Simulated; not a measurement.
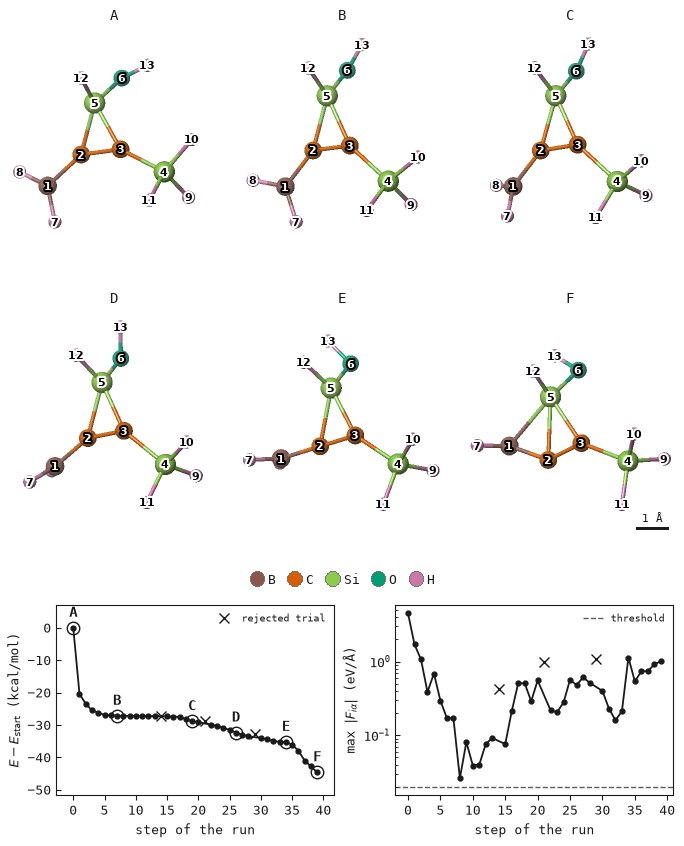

Frames of a relaxation of C2H7BOSi2, marked on the history of the run. The picture is a ball-and-stick view, seen at a tilt.

The run prepares the start of a later molecular dynamics calculation, from a guessed geometry.

Level of theory: RKS PBE0/STO-3G.

Input file:
```yaml
crystal:
  periodic: [false, false, false]
  atoms:
    - { symbol: B, position_ang: [-0.5075, -2.1997, 1.3381] }
    - { symbol: C, position_ang: [-0.0265, -0.798, 0.7805] }
    - { symbol: C, position_ang: [0.0976, 0.1001, -0.3682] }
    - { symbol: Si, position_ang: [-0.1018, 0.4209, -2.1454] }
    - { symbol: Si, position_ang: [0.7937, 0.6796, 1.1098] }
    - { symbol: O, position_ang: [-0.2158, 1.9353, 1.7662] }
    - { symbol: H, position_ang: [-1.0812, -2.9026, 0.6042] }
    - { symbol: H, position_ang: [-0.3694, -2.416, 2.4577] }
    - { symbol: H, position_ang: [-1.6194, 0.406, -2.3564] }
    - { symbol: H, position_ang: [0.3728, 1.7268, -2.4831] }
    - { symbol: H, position_ang: [0.4716, -0.6357, -2.9172] }
    - { symbol: H, position_ang: [2.2612, 0.9022, 1.0212] }
    - { symbol: H, position_ang: [-0.055, 2.7463, 1.2073] }
basis:
  gaussian: { orbitals: STO-3G }
hamiltonian:
  xc: pbe0
relax:
  f_tol: 0.02
  max_steps: 40
```

Command:
```bash
dft run input.yaml --threads 1 --pin off --max-ram 2048MiB --backend cpu --events-out ev --progress --plain --runs-dir out
```

> What happens along the run?

The relaxation stopped without meeting its thresholds, so the last structure isn't shown to be converged. It used up its limit of 40 steps. Over 36 accepted moves (39 points after the start) the energy falls by 44.6 kcal/mol. The largest force component goes from 4.5 to 1 eV/Å. The line search rejected the trial steps at points 14, 21, 29 of the run, counted from 0. H7 moves most after the best rigid fit: 2.26 Å. By element the largest moves are H 2.26 Å, C 0.84 Å, B 0.76 Å, Si 0.38 Å, O 0.29 Å. Among the contacts that change: B1–Si5 3.168 → 2.134 Å, C2–Si5 1.722 → 2.006 Å, C3–Si5 1.733 → 1.896 Å, C2–C3 1.463 → 1.323 Å. Bond angles that change, for instance: B1–C2–Si5 146.8° → 73.2°, C2–C3–Si4 150.1° → 137.9°, C2–Si5–C3 50.1° → 39.5°. Among other motions, torsion angles change about Si5–O6 by about 125°, C3–Si4 by about 40°. From step 0 to 7: H13 moves most (0.80 Å), energy −27.2 kcal/mol. From step 7 to 19: H7 moves most (0.88 Å), energy −1.68 kcal/mol. From step 19 to 26: H7 moves most (0.90 Å), energy −3.49 kcal/mol. From step 26 to 34: H13 moves most (0.83 Å), energy −2.88 kcal/mol. From step 34 to 39: H atoms move most (0.50 Å), energy −9.38 kcal/mol.

Limits of the set-up: STO-3G is a minimal basis, so the numbers are rough.

Timing: the PBE0/STO-3G relaxation behind this (13 atoms in its input) lasted 2 min of wall time on one thread of Arm Neoverse V2, with a peak memory of 0.15 GiB. The host was shared, so the time is rough. The program was a development build.
